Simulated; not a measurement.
# 2H-GdCl2 monolayer in a perpendicular field

What dipole does a perpendicular field induce in the 2H-GdCl2 monolayer? A positive field points along +c.

Calculated with an electronic-structure code; plane-wave DFT, PBE-D3(BJ), built-in PAW.

**1. Set-up**

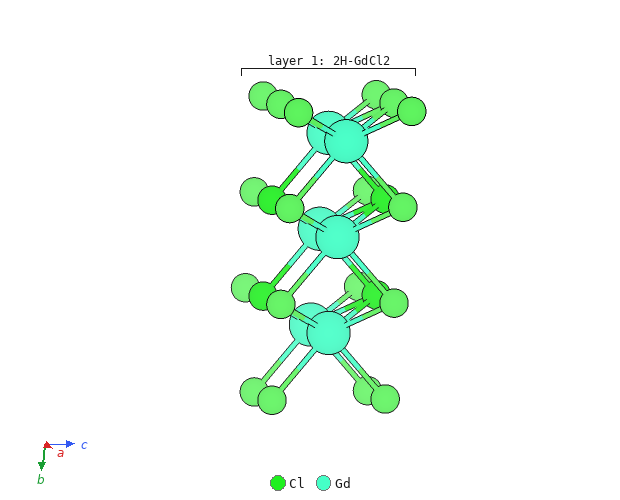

Start, viewed from the side, with the c axis across the page; chlorine green, gadolinium teal. 1×2×1 cells are drawn. Some periodic images of atoms are drawn too.

The cell holds 3 atoms: 2 Cl and 1 Gd. Cell: a = 3.818 Å, b = 3.818 Å, c = 38.574 Å, α = 90.0°, β = 90.0°, γ = 120.0°. Vacuum lies along c.

**2. Relaxation**

The starting cell is a guess, so the in-plane lattice and the atoms are relaxed first, with the slab cut off from its images along the normal.

input.yaml

```yaml
crystal:
  lattice:
    - [3.818496, 0.0, 0.0]
    - [-1.909248, 3.3069145402, 0.0]
    - [0.0, 0.0, 38.574281441]
  atoms:
    - { symbol: Cl, position: [0.3333333333, 0.6666666667, 0.4510777479] }
    - { symbol: Gd, position: [0.0, 0.0, 0.5], spin: 7.0 }
    - { symbol: Cl, position: [0.3333333333, 0.6666666667, 0.5489222521] }
  periodic: [true, true, false]
magnetization:
  spin_polarized: true
kpoints:
  mp_grid: { grid: [12, 12, 1] }
hamiltonian:
  xc: pbe
  dispersion: d3bj
scf:
  occupations: { method: fermi_dirac, width: 0.05 }
  convergence: { dr2_threshold: 1.0e-09 }
relax:
  f_tol: 0.004
  max_steps: 90
  cell: {}
output:
  write_potential: true
  write_density: true
  volumetric_format: npy
```

Launch:

```bash
dft run input.yaml --threads 2 --pin off --max-ram 3072MiB --backend cpu --events-out ev --progress --plain --runs-dir out
```

Numbers of over 12 decimals in the logs are rounded to 6 here.

Log:

```text
Warning: relax.cell: scf.convergence.dr2_threshold = 1e-9 eV is looser than the 1.58118741785e-10 eV advised for a relaxation that steers and ends on the stress (1e-10 eV for each atom of the cell: 3, times the square of relax.cell.stress_2d_tol = 0.05 N/m over 13.8 Å (the atoms' height at the walk's start and 5 Å past either face), 3.630e-2 GPa, over a crystal's default 0.05). What an SCF threshold leaves in a stress goes as its square root, and in the free energy as the threshold itself, and one threshold admits the most on a small cell: [figures from the program's tests cut] Set scf.convergence.dr2_threshold to 1.58118741785e-10 eV or tighter. [rest of the remark cut]
Engine: dft, aarch64-unknown-linux-gnu
Pseudopotentials: kind: paw
Pseudopotential: Cl, paw, valence charge 7, recommended cutoff 420 eV (normal), Cl.paw
Pseudopotential: Gd, paw, valence charge 18, recommended cutoff 420 eV (normal), Gd.paw
Functional definition: PBE
  parameter kappa = 0.804
  parameter beta = 0.066725
  exchange = pbe_x(kappa = kappa, mu = beta*pi^2/3)
  correlation = pbe_c(beta = beta)
Crystal: 3 atoms, lattice volume = 487.094 Å³
Basis set: ecut = 420 eV, 9525 PW (Γ), exchange–correlation on 54×54×540 points (8 copies of the dense FFT grid, shifted against one another)
Bands: 24, of which v1, the nominal top of the filled ones, is band 16 counted from 1 (15 counted from 0)
Symmetry: 12 space group operations
Space group: P-6m2 (ITA 187), of the structure as read, at distance tolerance 7.9e-5 Å
Magnetic group: BNS 187.209 (UNI 1439), of the structure as read, at distance tolerance 7.9e-5 Å
k-points: 19 of 144 (time reversal used)
Non-local potential: Cl, projectors of the file, l = 0: 2, l = 1: 2, l = 2: 2
Non-local potential: Gd, projectors of the file, l = 0: 3, l = 1: 2, l = 2: 2, l = 3: 3
PAW form: soft (Blöchl's): semilocal exchange-correlation on the pseudo side does not see the compensation charge
PAW one-centre angular grid: Cl, 110 points (default); XC on 64 Gauss nodes
PAW one-centre angular grid: Gd, 590 points (default); XC on 64 Gauss nodes
Initial density: superposition of atomic densities (neutral atoms: chi_scale 0, normalization atom)
Starting moments: Σ|m| = 7 μB on 1 of 3 sites
Initial wavefunctions: pseudopotential atomic-orbital guess
Functional: x = pbe(κ = 0.804, μ = 0.219515), c = pbe(β = 0.066725)
iter 1 solved again at ethr=2.78e-3 eV; its pass at ethr=3.10e-3 eV (dr2=8.89e-1 eV) is discarded
SCF iter   1: F=—  HF=-11497.818903 eV  |F-HF|=—  |Δ(HF+E_count)|=         —  Δρ=8.06e-3 (↑5.69e-3 ↓8.06e-3)  dr2=8.90e-1  dr2_m=9.85e-2  M=7.307 μB ∫|m|=7.321 μB  β_m=0.30  ethr=2.78e-3  ⟨swp⟩=1.0  Hψ=8121  notcnv=0
Mixer restart at iter 1: flushing history
preconditioner: auto → LDOS  [metal: Δε(μ)=0.009 eV  Ē_g=8.583 eV  σ=0.050 eV  W_gap=0.04  n_scr=20 (ndim 8)  ℏωp=8.2 eV  f_vac=0.803  D(μ)=6.59/eV (n_scr^D=18)]
spin=Collinear: LDOS preconditioning applied to the charge; magnetization (m = ρ↑ − ρ↓) channel mixes plain (no charge-response kernel on spin).
SCF iter   2: F=—  HF=-11497.664117 eV  |F-HF|=—  |Δ(HF+E_count)|=   1.55e-1  Δρ=6.00e-3 (↑3.45e-3 ↓6.00e-3)  dr2=3.70e-1  dr2_m=5.25e-2  M=7.370 μB ∫|m|=7.386 μB  β_m=0.53  ethr=2.78e-3  ⟨swp⟩=3.1  Hψ=1450  notcnv=0
SCF iter   3: F=—  HF=-11497.674566 eV  |F-HF|=—  |Δ(HF+E_count)|=   1.04e-2  Δρ=1.82e-3 (↑1.24e-3 ↓1.82e-3)  dr2=1.34e-2  dr2_m=6.58e-3  M=7.449 μB ∫|m|=7.481 μB  β_m=0.61  ethr=1.15e-3  ⟨swp⟩=4.8  Hψ=2538  notcnv=0
SCF iter   4: F=—  HF=-11497.732269 eV  |F-HF|=—  |Δ(HF+E_count)|=   5.77e-2  Δρ=1.16e-3 (↑1.16e-3 ↓1.15e-3)  dr2=4.10e-3  dr2_m=5.09e-3  M=7.539 μB ∫|m|=7.576 μB  β_m=0.81  ethr=4.18e-5  ⟨swp⟩=4.0  Hψ=2495  notcnv=0
SCF iter   5: F=—  HF=-11497.767985 eV  |F-HF|=—  |Δ(HF+E_count)|=         —  Δρ=1.26e-3 (↑1.26e-3 ↓6.94e-4)  dr2=5.40e-3  dr2_m=3.93e-3  M=7.636 μB ∫|m|=7.675 μB  β_m=0.81  ethr=1.28e-5  ⟨swp⟩=3.9  Hψ=2668  notcnv=0
Mixer restart at iter 5: flushing history
SCF iter   6: F=—  HF=-11497.769982 eV  |F-HF|=—  |Δ(HF+E_count)|=   2.00e-3  Δρ=9.64e-4 (↑5.58e-4 ↓9.64e-4)  dr2=1.56e-3  dr2_m=2.31e-3  M=7.694 μB ∫|m|=7.730 μB  β_m=0.90  ethr=1.28e-5  ⟨swp⟩=2.3  Hψ=1900  notcnv=0
SCF iter   7: F=—  HF=-11497.773966 eV  |F-HF|=—  |Δ(HF+E_count)|=   3.98e-3  Δρ=5.24e-4 (↑5.24e-4 ↓1.98e-4)  dr2=1.51e-3  dr2_m=4.19e-4  M=7.702 μB ∫|m|=7.742 μB  β_m=0.95  ethr=4.88e-6  ⟨swp⟩=3.0  Hψ=2295  notcnv=0
SCF iter   8: F=—  HF=-11497.774458 eV  |F-HF|=—  |Δ(HF+E_count)|=   4.92e-4  Δρ=3.71e-5 (↑3.71e-5 ↓3.52e-5)  dr2=2.13e-5  dr2_m=1.42e-6  M=7.748 μB ∫|m|=7.787 μB  β_m=0.98  ethr=4.72e-6  ⟨swp⟩=2.1  Hψ=1797  notcnv=0
SCF iter   9: F=—  HF=-11497.774463 eV  |F-HF|=—  |Δ(HF+E_count)|=   5.21e-6  Δρ=3.15e-5 (↑2.98e-5 ↓3.15e-5)  dr2=1.42e-5  dr2_m=1.27e-6  M=7.748 μB ∫|m|=7.787 μB  β_m=0.88  ethr=6.67e-8  ⟨swp⟩=3.9  Hψ=2493  notcnv=0
SCF iter  10: F=—  HF=-11497.774464 eV  |F-HF|=—  |Δ(HF+E_count)|=   1.46e-6  Δρ=1.63e-5 (↑7.44e-6 ↓1.63e-5)  dr2=1.67e-6  dr2_m=2.00e-7  M=7.749 μB ∫|m|=7.788 μB  β_m=0.89  ethr=4.45e-8  ⟨swp⟩=2.9  Hψ=1930  notcnv=0
SCF iter  11: F=—  HF=-11497.774466 eV  |F-HF|=—  |Δ(HF+E_count)|=   1.68e-6  Δρ=8.06e-6 (↑8.06e-6 ↓5.57e-6)  dr2=8.28e-7  dr2_m=1.19e-7  M=7.749 μB ∫|m|=7.788 μB  β_m=0.86  ethr=5.23e-9  ⟨swp⟩=3.3  Hψ=1992  notcnv=0
SCF iter  12: F=—  HF=-11497.774466 eV  |F-HF|=—  |Δ(HF+E_count)|=   1.98e-7  Δρ=2.70e-6 (↑1.96e-6 ↓2.70e-6)  dr2=9.26e-8  dr2_m=5.96e-9  M=7.749 μB ∫|m|=7.788 μB  β_m=0.89  ethr=2.59e-9  ⟨swp⟩=2.7  Hψ=1671  notcnv=0
SCF iter  13: F=—  HF=-11497.774466 eV  |F-HF|=—  |Δ(HF+E_count)|=   1.21e-7  Δρ=1.71e-6 (↑1.71e-6 ↓1.40e-6)  dr2=2.41e-8  dr2_m=7.67e-9  M=7.749 μB ∫|m|=7.788 μB  β_m=0.75  ethr=2.89e-10  ⟨swp⟩=2.9  Hψ=1954  notcnv=0
SCF iter  14: F=—  HF=-11497.774466 eV  |F-HF|=—  |Δ(HF+E_count)|=   2.80e-8  Δρ=8.06e-7 (↑8.06e-7 ↓3.66e-7)  dr2=4.35e-9  dr2_m=1.11e-9  M=7.749 μB ∫|m|=7.788 μB  β_m=0.57  ethr=7.52e-11  ⟨swp⟩=2.8  Hψ=1883  notcnv=0
SCF iter  15: F=—  HF=-11497.774466 eV  |F-HF|=—  |Δ(HF+E_count)|=   1.42e-9  Δρ=1.64e-7 (↑8.68e-8 ↓1.64e-7)  dr2=1.39e-10  dr2_m=2.70e-11  M=7.749 μB ∫|m|=7.788 μB  β_m=0.78  ethr=1.36e-11  ⟨swp⟩=2.6  Hψ=1818  notcnv=0
SCF iter  16: F=—  HF=-11497.774466 eV  |F-HF|=—  |Δ(HF+E_count)|=   1.46e-9  Δρ=5.07e-8 (↑3.43e-8 ↓5.07e-8)  dr2=1.33e-11  dr2_m=4.17e-12  M=7.749 μB ∫|m|=7.788 μB  β_m=0.88  ethr=1.00e-12  ⟨swp⟩=3.2  Hψ=2086  notcnv=0
[...]
SCF iter   8: F=—  HF=-11497.952661 eV  |F-HF|=—  |Δ(HF+E_count)|=   8.60e-8  Δρ=1.23e-6 (↑1.23e-6 ↓1.09e-6)  dr2=1.24e-8  dr2_m=4.02e-9  M=7.762 μB ∫|m|=7.821 μB  β_m=0.77  ethr=1.13e-10  ⟨swp⟩=3.3  Hψ=2168  notcnv=0
SCF iter   9: F=—  HF=-11497.952661 eV  |F-HF|=—  |Δ(HF+E_count)|=   3.20e-8  Δρ=6.98e-7 (↑6.98e-7 ↓3.11e-7)  dr2=3.65e-9  dr2_m=7.44e-10  M=7.763 μB ∫|m|=7.821 μB  β_m=0.66  ethr=3.89e-11  ⟨swp⟩=2.7  Hψ=1892  notcnv=0
SCF iter  10: F=-11497.952661 eV  HF=-11497.952661 eV  |F-HF|=6.33e-10  |Δ(HF+E_count)|=   2.78e-9  Δρ=3.40e-7 (↑9.29e-8 ↓3.40e-7)  dr2=3.28e-10  dr2_m=1.68e-10  M=7.763 μB ∫|m|=7.821 μB  ethr=3.13e-12  ⟨swp⟩=9.4  Hψ=7572  notcnv=0
SCF 3 converged in 10 iterations: F = -11497.952661 eV  dr2 = 3.28e-10
relax step   3: F+E_penalty+E_count = -11497.95266093 eV  Δ(F+E_penalty+E_count) = -6.614e-3 eV  max|allowed force component| = 2.787e-2 eV/Å  Δτ_max = 0.0355 Å  P = -0.339 N/m  Ω = 479.927 Å³  energy of the carried Pulay correction = +9.658e-5 eV  fix = [c, alpha, beta]  reactions: c -0.000 N/m  (10 SCF iters, accepted)
[...]
relax step   4: F+E_penalty+E_count = -11497.95392555 eV  Δ(F+E_penalty+E_count) = -1.265e-3 eV  max|allowed force component| = 1.329e-2 eV/Å  Δτ_max = 0.0033 Å  P = -0.135 N/m  Ω = 476.406 Å³  energy of the carried Pulay correction = +1.446e-4 eV  fix = [c, alpha, beta]  reactions: c -0.000 N/m  (11 SCF iters, accepted)
[...]
relax step   5: F+E_penalty+E_count = -11497.95417177 eV  Δ(F+E_penalty+E_count) = -2.462e-4 eV  max|allowed force component| = 2.470e-4 eV/Å  Δτ_max = 0.0014 Å  P = +0.002 N/m  Ω = 474.230 Å³  energy of the carried Pulay correction = +1.744e-4 eV  fix = [c, alpha, beta]  reactions: c +0.000 N/m  (9 SCF iters, accepted)
Initial wavefunctions: pseudopotential atomic-orbital guess (no wavefunctions were taken with the density)
iter 1 solved again at ethr=5.79e-7 eV; its pass at ethr=3.10e-3 eV (dr2=1.85e-4 eV) is discarded
SCF iter   1: F=—  HF=-11497.953983 eV  |F-HF|=—  |Δ(HF+E_count)|=         —  Δρ=6.86e-6 (↑3.82e-6 ↓6.86e-6)  dr2=1.76e-8  dr2_m=1.04e-7  M=7.778 μB ∫|m|=7.835 μB  β_m=0.65  ethr=5.79e-7  ⟨swp⟩=6.0  Hψ=11054  notcnv=0
eigensolver tolerance schedule: the retry pair's looser diagonalisation over-reported the residual by 10556.85 of it (diagonalisation noise at an unbounded share of the residual, at the tolerance the schedule requests for it); recorded, not acted on — ethr = c·dr2/N_el stays at c = 1.0e-1
preconditioner: auto → LDOS  [metal: Δε(μ)=0.051 eV  Ē_g=8.711 eV  σ=0.050 eV  W_gap=0.24  n_scr=20 (ndim 8)  ℏωp=8.4 eV  f_vac=0.817  D(μ)=2.88/eV (n_scr^D=12)]
spin=Collinear: LDOS preconditioning applied to the charge; magnetization (m = ρ↑ − ρ↓) channel mixes plain (no charge-response kernel on spin).
SCF iter   2: F=—  HF=-11497.954003 eV  |F-HF|=—  |Δ(HF+E_count)|=   2.09e-5  Δρ=2.67e-6 (↑1.62e-6 ↓2.67e-6)  dr2=5.68e-9  dr2_m=1.67e-8  M=7.778 μB ∫|m|=7.836 μB  β_m=0.65  ethr=5.49e-11  ⟨swp⟩=6.4  Hψ=3851  notcnv=0
SCF iter   3: F=—  HF=-11497.954003 eV  |F-HF|=—  |Δ(HF+E_count)|=   2.22e-8  Δρ=3.48e-7 (↑2.63e-7 ↓3.48e-7)  dr2=7.03e-10  dr2_m=2.03e-10  M=7.778 μB ∫|m|=7.835 μB  β_m=0.62  ethr=1.77e-11  ⟨swp⟩=2.6  Hψ=1689  notcnv=0
SCF iter   4: F=—  HF=-11497.954003 eV  |F-HF|=—  |Δ(HF+E_count)|=   1.42e-9  Δρ=8.68e-8 (↑8.68e-8 ↓5.36e-8)  dr2=3.05e-11  dr2_m=4.63e-12  M=7.778 μB ∫|m|=7.835 μB  β_m=0.62  ethr=2.20e-12  ⟨swp⟩=3.1  Hψ=2037  notcnv=0
SCF iter   5: F=-11497.954003 eV  HF=-11497.954003 eV  |F-HF|=1.40e-10  |Δ(HF+E_count)|=  2.71e-10  Δρ=9.70e-8 (↑3.85e-8 ↓9.70e-8)  dr2=2.84e-11  dr2_m=1.36e-11  M=7.778 μB ∫|m|=7.835 μB  ethr=1.00e-12  ⟨swp⟩=11.2  Hψ=7149  notcnv=0
SCF 6 converged in 5 iterations: F = -11497.954003 eV  dr2 = 2.84e-11
relax step   6: F+E_penalty+E_count = -11497.95400338 eV  Δ(F+E_penalty+E_count) = +1.684e-4 eV  max|allowed force component| = 2.721e-4 eV/Å  Δτ_max = 0.0000 Å  P = +0.002 N/m  Ω = 474.230 Å³  fix = [c, alpha, beta]  reactions: c +0.000 N/m  stress off target by 1.59e-3 N/m on what of the cell is left free  SCF on the basis re-selected at this cell (its energy is not comparable with the rows above)  (5 SCF iters)
basis re-selected at this cell: Δ(F+E_penalty+E_count) = +1.684e-4 eV, ΔP = -0.001 N/m vs the last step (what re-selecting the basis moved, of the pressure what is left beyond the Pulay correction that the steps carried, after the strain that the cell walked since its last selection, with what the two solves' SCF thresholds leave and, on support functions, any second-order correction that the steps lacked; it is no m [...]
WARN: The output density's exchange-correlation potential varies sharply where the density is thin. Do not read a vacuum level from v_tot or v_xc, or from such a field of the output density. On a cell that repeats whose density bears no net charge and no dipole along the vacuum's axis use v_es (v_loc + v_h of the components); under efield.dipole_correction with no amplitude use v_es + v_field, which holds any externa [...]
SCF converged after 5 iterations
Magnetization: 7.7782 μB (19.8891 up, 12.1109 down)
Absolute magnetization: 7.8344 μB (∫|ρ↑−ρ↓|, with the PAW one-centre terms)
Spin contamination: 0.0119 ħ² per cell (⟨S²⟩ above its minimum at these occupations)
Per-site moments (μB) at R_I (Å): [(0.010522, 1.146680), (7.116487, 1.146680), (0.010522, 1.146680)]
Free energy (F): -11497.954003 eV
Harris-Foulkes:  -11497.954003 eV  (|F-HF|=1.40e-10)
Internal energy: -11497.923301 eV  (E = F + TS)
E sigma→0 (E₀):  -11497.938652 eV
Entropy (-TS):   -0.030703 eV (-10.234 meV/atom)
Fermi energy:    -4.310096 eV
--- Per-component energies (eV) ---
  E_band       = -520.377221
  E_kinetic    = 726.184719
  E_local      = -64486.339275  (includes V_loc(G=0)·N_el)
  E_nonlocal   = 348.286083
  E_hartree    = 31744.191539
  E_xc         = -448.294690
  E_vxc        = -498.051085  (∫ρ·V_xc dr)
  E_paw        = -7769.123093  (= ΣΔE_a)
  E_vpaw       = -98.841223  (= ΣTr[D̂ρ^β])
  E_aug_tail   = 0.000181  (compensation charges beyond the density's cutoff)
  E_ewald      = 28387.769943
  E_disp       = -0.598707  (pairwise vdW)
  E_smearing   = -0.030703  (= −TS)
  E_closure    = -0.000000  (closes the sum)
  Σ components = -11497.954003   (vs F -11497.954003, Δ=0.00e0)
--- Forces (eV/Å), atoms counted from 1 ---
  atom   1  Cl    -0.00000000    -0.00000000    -0.00027213
  atom   2  Gd    -0.00000000    -0.00000000     0.00000000
  atom   3  Cl    -0.00000000    -0.00000000     0.00027213
  max |Σ_I F_I| component: 2.04e-16 eV/Å
--- 2D stress c σ (N/m, compression-positive) ---
        0.001595      -0.000000       0.000000
        0.000000       0.001595       0.000000
        0.000000       0.000000       0.000000
  P = ½ c Tr σ = 0.0016 N/m
--- Band table (eV; the first three rows and the last of 38) ---
  k-point 0 ↑: bands = [... 12 lower, -9.2943, -9.2222, -8.7879, -8.7879, -8.4927, -8.3556, -8.3556, -4.1130, ... 4 higher]
  k-point 1 ↑: bands = [... 12 lower, -9.2800, -9.2333, -8.9078, -8.7584, -8.5585, -8.4068, -8.3759, -4.1752, ... 4 higher]
  k-point 2 ↑: bands = [... 12 lower, -9.2570, -9.2518, -9.1180, -8.7350, -8.6899, -8.5411, -8.4298, -4.3814, ... 4 higher]
  k-point 18 ↓: bands = [... 12 lower, -4.1405, -4.1285, -4.1284, -4.1235, -4.0510, -4.0042, -3.9733, -2.3767, ... 4 higher]
  the weakly bound empty levels are not read free of the cell's end (no_gap_told)
--- Relaxed structure (5 steps of the walk, 5 accepted, 1 SCFs on fresh bases) ---
  F+E_penalty+E_count = -11497.95400338 eV   max|allowed force component| = 2.721e-4 eV/Å   (the final SCF, on the basis selected at the relaxed cell)
  cell:  # Å, volume = 474.2301 Å³
    - [3.767735, -5.6356156310470955e-18, 0.0]
    - [-1.883867, 3.262954, 0.0]
    - [0.0, 0.0, 38.574281441]
  atoms:
    - { symbol: Cl, position: [0.333333, 0.666667, 0.455132] }
    - { symbol: Gd, position: [0, -2.878355989888597e-17, 0.500000] }
    - { symbol: Cl, position: [0.333333, 0.666667, 0.544868] }
```

The job ended after 3 min (2 threads of Arm Neoverse V1, shared host; peak memory 0.87 GiB; 5.8 min of CPU time).

Step by step:

| step | energy less that of the first step (eV) | largest force component (eV/Å) | volume (Å³) |
| --- | --- | --- | --- |
| 1 | 0.0000 | 0.9265 | 487.09 |
| 2 | -0.1716 | 0.1594 | 484.42 |
| 3 | -0.1782 | 0.0279 | 479.93 |
| 4 | -0.1795 | 0.0133 | 476.41 |
| 5 | -0.1797 | 0.0002 | 474.23 |
| 6* | -0.1795 | 0.0003 | 474.23 |

Relaxation steps marked * repeat the geometry before them on a plane-wave basis chosen anew for their cell, so energy and pressure can jump there.

Forces are held to the 12 operations that the run works with; a distortion that breaks them can't arise in this run.

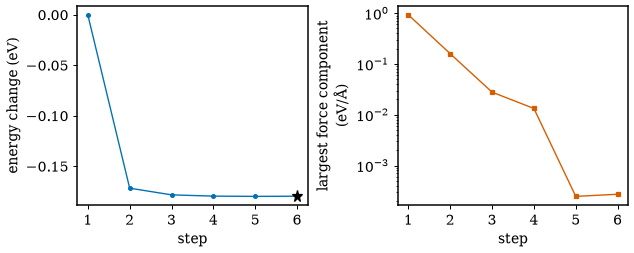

Energy and largest force along the relaxation. Stars mark steps on a basis chosen anew.

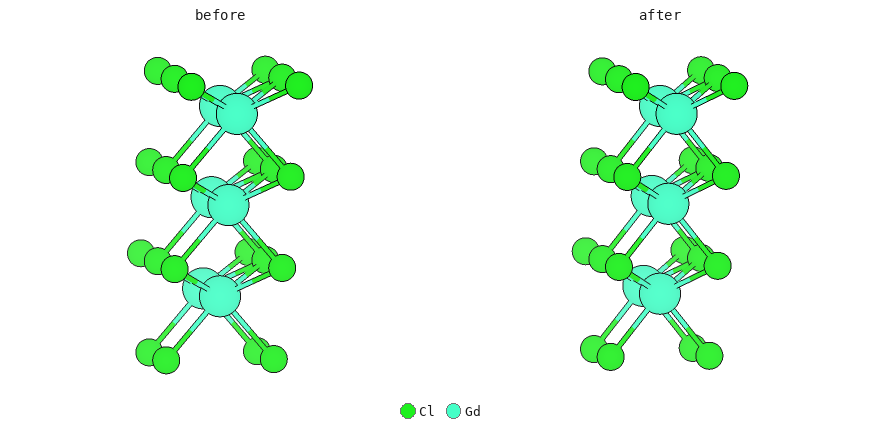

Before and after, at one scale.

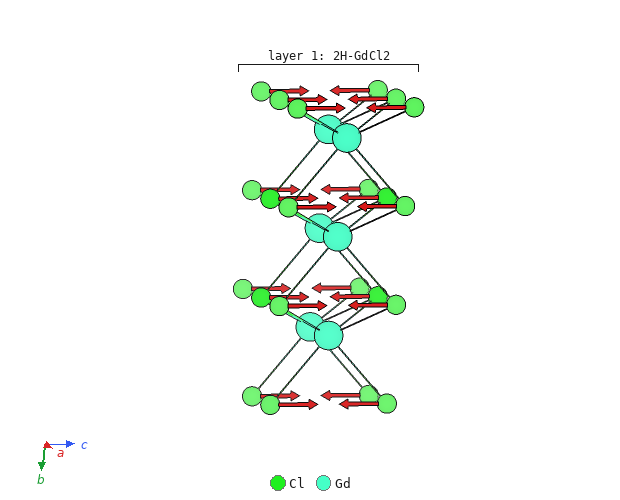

Displacements in the relaxation, exaggerated, measured against the changing cell; the longest in the cell stands for 0.16 Å. 1×2×1 cells are drawn. Some periodic images of atoms are drawn too.

| cell as run | before | after | change |
| --- | --- | --- | --- |
| a (Å) | 3.818 | 3.768 | -1.3 % |
| b (Å) | 3.818 | 3.768 | -1.3 % |

The atoms that moved most (Å, along periodic axes as changes of fractional coordinates times the final cell, across vacuum about the mean position):

| atom | dx | dy | dz | length |
| --- | --- | --- | --- | --- |
| Cl3 | 0.000 | 0.000 | -0.156 | 0.156 |
| Cl1 | 0.000 | 0.000 | 0.156 | 0.156 |

Final coordinates:

```xyz
3
Lattice="3.7677 0.0000 0.0000 -1.8839 3.2630 0.0000 0.0000 0.0000 38.5743" Properties=species:S:1:pos:R:3
Cl    0.0000    2.1753   17.5564
Gd    0.0000    0.0000   19.2871
Cl    0.0000    2.1753   21.0179
```

Numbers from this step:

```
energy at zero smearing : -11497.9387 eV
total moment            : 7.778 μB
site moments            : 0.01052, 7.116, 0.01052 μB
```

Site moment by atom:

| atom | site moment (μB) |
| --- | --- |
| Cl1 | 0.01 |
| Gd2 | 7.12 |
| Cl3 | 0.01 |

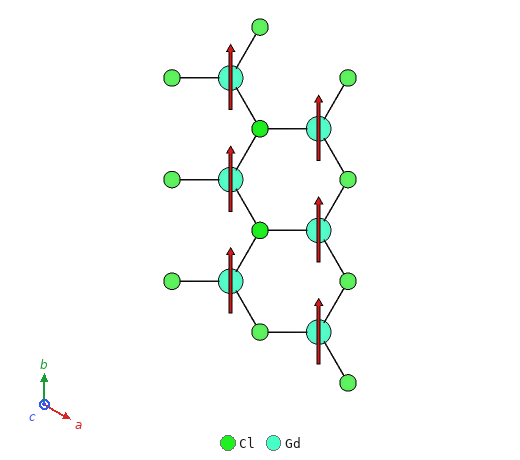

Site moment as arrows, the longest 7.12 μB. Up and down stand for the sign. Arrows give size and sign along the axis of quantisation, drawn up and down the page. 1×2×1 cells are drawn. Some periodic images of atoms are drawn too.

The lattice constant a goes from 3.818 to 3.768 Å.

[end of part 1 of 2]

[Logs are printed without paths, hosts, clocks, repeated set-up lines and the standing remarks that a program may print on its own settings, such as how far it seeks lower states.]

[Hosts, paths, dates, database ids (printed as entryN), source tags and the programs' standing remarks are cut or masked in the printed files.]

[Maps of the electrostatic potential energy from the program leave out the sawtooth potential of an applied field or a dipole correction, so their vacuum need not be flat; planar profiles and work functions include it.]
